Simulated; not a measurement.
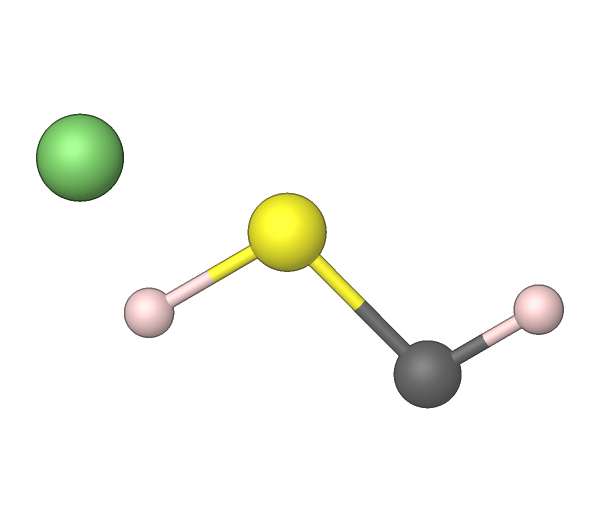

Ball-and-stick drawing of a structure. Every bond is drawn as one stick, whatever its order. Colours: lithium green, sulfur yellow, carbon dark grey, hydrogen pink.

State: charge −1, singlet. Computed geometry: PBE0-D4/def2-TZVPD optimisation. No frequency run is at hand to confirm it as a minimum.

### Which formula does it have?

CH₂LiS⁻, 5 atoms: 1 carbon, 2 hydrogen, 1 lithium and 1 sulfur. Judged by distances it falls into 2 fragments: Li, CH2S.

### Count the bonded pairs by element.

1 C–H, 1 C–S, 1 S–H. Sticks follow a distance rule.

### Which point group does it belong to?

C1.

Timing: the PBE0-D4/def2-TZVPD run behind this (5 atoms in its input) took 17 s of wall time on 2 threads of Arm Neoverse V1. The host was shared with other jobs. The program was a development build.
